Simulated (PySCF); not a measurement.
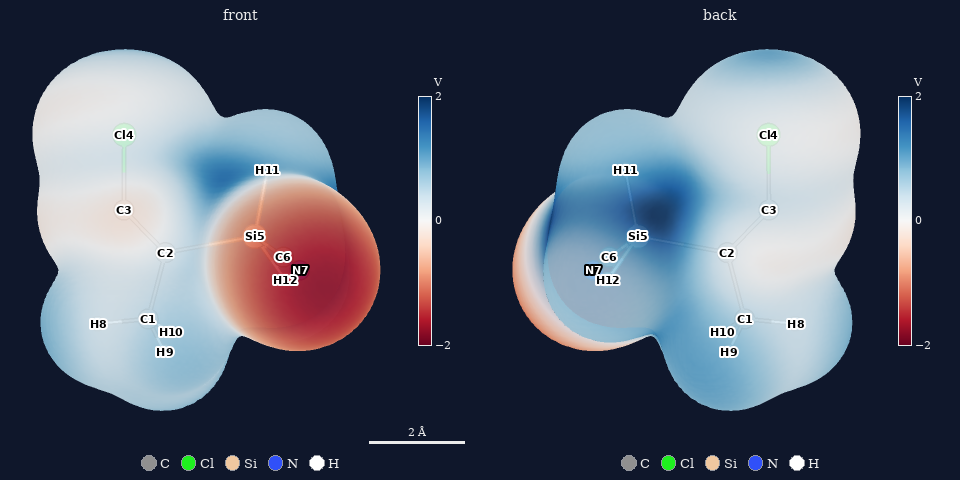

*C$_{4}$H$_{5}$ClNSi (SMILES C/C(=[C]/Cl)[SiH2]C#N) (doublet). The electrostatic potential painted on the density surface at 0.002 e/bohr³, seen from the front and from behind; the colour scale runs from red (negative) to blue (positive).*

Geometry: GFN2-xTB.

All numbers below come from PySCF 2.14.0, density-fitted response routines, UKS B3LYP, pcH-1 on C Cl H N Si, non-relativistic, mean-field spin-orbit, GIAO.

```csv
atom,x (Å),y (Å),z (Å)
C,0.9688,0.4734,-1.2206
C,0.7685,0.0372,0.2047
C,1.6642,0.2053,1.1276
Cl,1.8118,-0.1262,2.7466
Si,-0.9218,-0.8321,0.5422
C,-2.2051,0.4116,0.0101
N,-2.9725,1.1913,-0.3325
H,1.8910,1.0389,-1.3232
H,1.0175,-0.3963,-1.8749
H,0.1348,1.0940,-1.5447
H,-1.0934,-1.0972,1.9666
H,-1.0624,-2.0007,-0.3279
```

**Where is the surface potential most negative and most positive?**

The most negative region (about −1.7 V) lies over N7, the most positive (about +1.9 V) over Si5. Cl4 shows a σ-hole: about +1.0 V at the tip opposite its bond, against about +0.2 V on its flanks. N7 is a likely acceptor of a hydrogen bond.

The PySCF run behind this (12 atoms in its input) needed 1.7 min on one thread of Arm Neoverse N1, with a peak memory of 0.89 GiB. The host was shared with other jobs.
